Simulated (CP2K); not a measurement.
# C2H4B2 (SMILES BB1C=C1), step by step

Aim: a structure relaxation (GFN1-xTB), then a short trajectory (GFN1-xTB) of C2H4B2. 

Program for the calculation: CP2K 2026.2.

4 further runs of the same task are left out: 2 that didn't finish, 2 set aside as unsound or not needed.

## 1. The system as given

The species is C2H4B2 (8 atoms), meant as a singlet with charge 0. SMILES: `BB1C=C1`. The shape is that of a GFN2-xTB optimisation. The run starts from this shape.

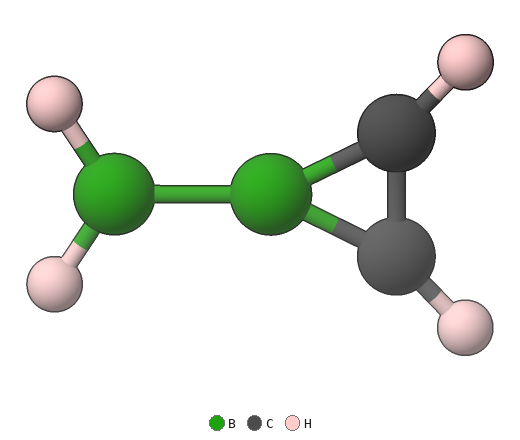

The structure, seen from a chosen angle (boron green, carbon dark grey, hydrogen pink).

## 2. A structure relaxation at GFN1-xTB (run 1)

molecule.xyz reads:

```xyz
8

B     -0.691760     1.480340    -0.546550
B     -0.024880     0.058490    -0.022460
C      0.987160    -0.736620     0.729470
C      0.024480    -1.428170     0.072410
H     -1.653780     1.516520    -1.219270
H     -0.235910     2.529260    -0.280290
H      1.836490    -0.963750     1.342540
H     -0.241800    -2.456080    -0.075850
```

job.inp reads:

```
&GLOBAL
    PROJECT job
    RUN_TYPE GEO_OPT
    PRINT_LEVEL LOW
&END

&FORCE_EVAL
    METHOD QUICKSTEP
    &DFT
        ! Quickstep
        &QS
            METHOD XTB
            EPS_DEFAULT 1.0E-10
            &XTB
                GFN_TYPE TBLITE
                &TBLITE
                    METHOD GFN1
                &END
                CHECK_ATOMIC_CHARGES F
            &END
        &END
        &POISSON
            PERIODIC NONE
            POISSON_SOLVER ANALYTIC
        &END
        &SCF
            SCF_GUESS ATOMIC
            EPS_SCF 1.0E-07
            MAX_SCF 150
            ADDED_MOS 2
            &DIAGONALIZATION
                ALGORITHM STANDARD
            &END
            &MIXING
                METHOD DIRECT_P_MIXING
                ALPHA 0.4
            &END
        &END
        &PRINT
            &MOMENTS
                PERIODIC F
                REFERENCE COM
                MAX_MOMENT 1
            &END
            &MULLIKEN OFF
            &END
            &HIRSHFELD OFF
            &END
        &END
    &END
    &SUBSYS
        &CELL
            ABC 13.5 15 12.6
            PERIODIC NONE
        &END
        &TOPOLOGY
            COORD_FILE_NAME molecule.xyz
            COORD_FILE_FORMAT XYZ
            &CENTER_COORDINATES
            &END
        &END
    &END
&END

&MOTION
    &GEO_OPT
        OPTIMIZER BFGS
        MAX_ITER 100
        MAX_FORCE 4.5E-04
        RMS_FORCE 3.0E-04
    &END
    ! extra output
    &PRINT
        &TRAJECTORY
            &EACH
                GEO_OPT 1
            &END
        &END
        &FORCES ON
            &EACH
                GEO_OPT 1
            &END
        &END
        &RESTART OFF
        &END
        &RESTART_HISTORY OFF
        &END
    &END
&END
```

Command:

```bash
$ OMP_NUM_THREADS=1 cp2k.psmp -i job.inp > job.out 2>&1
```

Output:

```text
CP2K| version string:                                       CP2K version 2026.2
[...]
 GLOBAL| Method name                                                        CP2K
[...]
 GLOBAL| Run type                                                        GEO_OPT
[...]
                             - Atoms:                                          8
[...]
                             - Spherical basis functions:                     24
[...]
 Number of electrons:                                                         18
[...]
  *** SCF run converged in    11 steps ***
[...]
 ENERGY| Total FORCE_EVAL ( QS ) energy [hartree]             -9.069774991642138
[...]
 OPT| Step number                                                              0
[...]
 OPT| Total energy [hartree]                                       -9.0697749916
[...]
 OPT| Step number                                                              4
[...]
 OPT| Total energy [hartree]                                       -9.0702624152
[...]
 OPT| Step number                                                              5
[...]
 OPT| Total energy [hartree]                                       -9.0702635704
[...]
 ***                    GEOMETRY OPTIMIZATION COMPLETED                      ***
[...]
  *** SCF run converged in     1 steps ***
[...]
  Fermi energy:                                                -0.35435717464641
[...]
 TB_DIPOLE| Moment [Debye]          0.13391950      -0.28520820       0.10591209
 TB_DIPOLE| Derivative [a.u.]       0.00000000       0.00000000       0.00000000
 ENERGY| Total FORCE_EVAL ( QS ) energy [hartree]             -9.070263570438705
[...]
```

Wall time 1.1 s (1 thread of Intel Xeon 6975P-C (Granite Rapids), shared host); peak memory 0.19 GiB.

Steps, from the record of the run:

```csv
step,energy from the first frame kept (eV),largest force (eV/Å)
1,0.0000,0.2208
2,-0.0023,0.0304
3,-0.0025,0.0246
4,-0.0026,0.0148
5,-0.0027,0.0087
6,-0.0027,0.0087
```

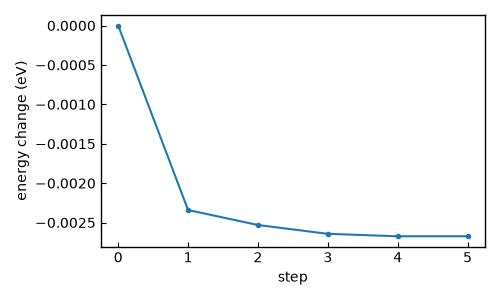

Energy along the run.

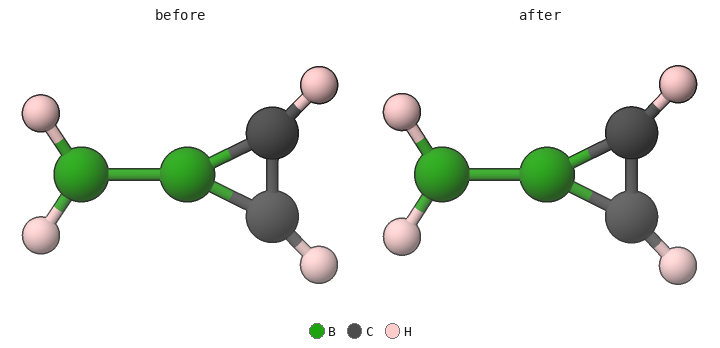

Before and after, at one scale.

After the run. Bond lengths: B1–B2 1.642 Å, B2–C3 1.487 Å, B2–C4 1.487 Å, C3–C4 1.367 Å, B1–H5 1.188 Å, B1–H6 1.188 Å, C3–H7 1.076 Å, C4–H8 1.076 Å. Some angles: B1–B2–C3 152.7°, B1–B2–C4 152.6°, C3–B2–C4 54.7°, B2–C3–C4 62.6°, B2–C4–C3 62.6°, B2–B1–H5 121.8°, B2–B1–H6 121.8°, B2–C3–H7 159.8°, C4–C3–H7 137.6°, B2–C4–H8 159.8°.

## 3. Molecular dynamics at GFN1-xTB (LANGEVIN dynamics) (run 2)

molecule.xyz reads:

```xyz
8

B      5.972657     8.933458     5.693965
B      6.631625     7.523435     6.216349
C      7.645015     6.737716     6.968631
C      6.675911     6.039969     6.303960
H      4.994764     8.954652     5.019857
H      6.447564     9.986719     5.970016
H      8.498825     6.520105     7.585682
H      6.402793     5.011229     6.148456
```

gas.inp reads:

```
&GLOBAL
   PROJECT gas
   RUN_TYPE MD
   PRINT_LEVEL LOW
   SEED 4289
&END GLOBAL

&FORCE_EVAL
   METHOD QS
   &DFT
      &QS
         METHOD XTB
         EPS_DEFAULT 1.0E-10
         &XTB
            GFN_TYPE TBLITE
            &TBLITE
               METHOD GFN1
            &END TBLITE
            CHECK_ATOMIC_CHARGES F
         &END XTB
      &END QS
      &POISSON
         PERIODIC NONE
         POISSON_SOLVER ANALYTIC
      &END POISSON
      &SCF
         SCF_GUESS ATOMIC
         EPS_SCF 1.0E-07
         MAX_SCF 150
         ADDED_MOS 2
         &DIAGONALIZATION
            ALGORITHM STANDARD
         &END DIAGONALIZATION
         &MIXING
            METHOD DIRECT_P_MIXING
            ALPHA 0.4
         &END MIXING
      &END SCF
      &PRINT
         &MOMENTS
            PERIODIC F
            REFERENCE COM
            MAX_MOMENT 1
         &END MOMENTS
         &MULLIKEN OFF
         &END MULLIKEN
         &HIRSHFELD OFF
         &END HIRSHFELD
      &END PRINT
   &END DFT
   &SUBSYS
      &CELL
         ABC 13.5 15 12.6
         PERIODIC NONE
      &END CELL
      &TOPOLOGY
         COORD_FILE_NAME molecule.xyz
         COORD_FILE_FORMAT XYZ
         &CENTER_COORDINATES
         &END CENTER_COORDINATES
      &END TOPOLOGY
   &END SUBSYS
&END FORCE_EVAL

&MOTION
   &MD
      ENSEMBLE LANGEVIN
      STEPS 50
      TIMESTEP 0.25
      TEMPERATURE 300
      &LANGEVIN
         GAMMA 0.01
      &END LANGEVIN
   &END MD
   &PRINT
      &TRAJECTORY
         &EACH
            MD 1
         &END EACH
      &END TRAJECTORY
      &FORCES ON
         &EACH
            MD 1
         &END EACH
      &END FORCES
      &RESTART OFF
      &END RESTART
      &RESTART_HISTORY OFF
      &END RESTART_HISTORY
   &END PRINT
&END MOTION
```

Command:

```bash
$ OMP_NUM_THREADS=1 cp2k.psmp -i gas.inp > gas.out 2>&1
```

Output:

```text
CP2K| version string:                                       CP2K version 2026.2
[...]
 GLOBAL| Method name                                                        CP2K
[...]
 GLOBAL| Run type                                                             MD
[...]
                             - Atoms:                                          8
[...]
                             - Spherical basis functions:                     24
[...]
 Number of electrons:                                                         18
[...]
  *** SCF run converged in    11 steps ***
[...]
 ENERGY| Total FORCE_EVAL ( QS ) energy [hartree]             -9.070263570666093
[...]
 MD| Step number                                                               1
[...]
  *** SCF run converged in     9 steps ***
[...]
  Fermi energy:                                                -0.35160341343248
[...]
 TB_DIPOLE| Moment [Debye]          0.16145668      -0.25020765       0.25944850
 TB_DIPOLE| Derivative [a.u.]       0.00000375      -0.00010877       0.00001572
 ENERGY| Total FORCE_EVAL ( QS ) energy [hartree]             -9.067015775945322
[...]
 MD| Temperature [K]                             221.150304           189.946374
[...]
```

It took 1.8 s on 1 thread of Intel Xeon 6975P-C (Granite Rapids), shared host; peak memory 0.19 GiB.

Steps, from the record of the run:

```csv
step,potential energy change (eV),largest force (eV/Å),temperature (K)
0,0.0000,0.0087,300
3,0.0098,0.5351,262
6,0.0363,0.9853,275
9,0.0709,1.3193,227
12,0.1026,1.5247,189
15,0.1237,1.7848,193
18,0.1308,2.1137,192
21,0.1266,2.3755,186
24,0.1171,2.5708,193
27,0.1130,2.6767,189
30,0.1169,2.6645,180
33,0.1313,2.5362,173
36,0.1496,2.2393,132
39,0.1592,2.3125,122
42,0.1556,2.4065,119
45,0.1356,2.1892,148
48,0.1055,1.7115,185
50,0.0884,1.3580,221
```

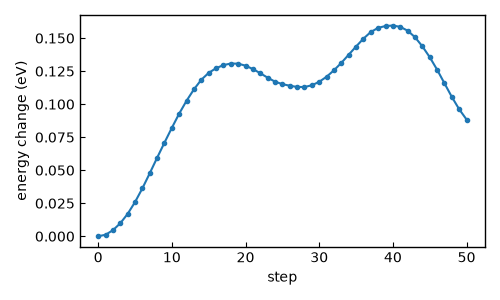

Energy along the run.

## 4. Outcome

| quantity | value |
| --- | --- |
| run 1, GFN1-xTB: total energy at the end | -9.07026 Eh |
| run 1, GFN1-xTB: dipole moment (from atomic charges alone) | 0.33 D |
| run 2, GFN1-xTB: potential energy of the last frame | -9.06702 Eh |

What this shows: The dipole (run 1, GFN1-xTB) comes from point charges on the atoms alone, without atomic dipoles, so it is partial. The optimisation (run 1, GFN1-xTB) took 5 steps and changed the energy by -0.013 eV. The run spans only 12 fs, so it is not equilibrated: the temperature averages 161 K over its second half, against 300 K at the start, as kinetic energy flows into the vibrations of a start near a minimum.
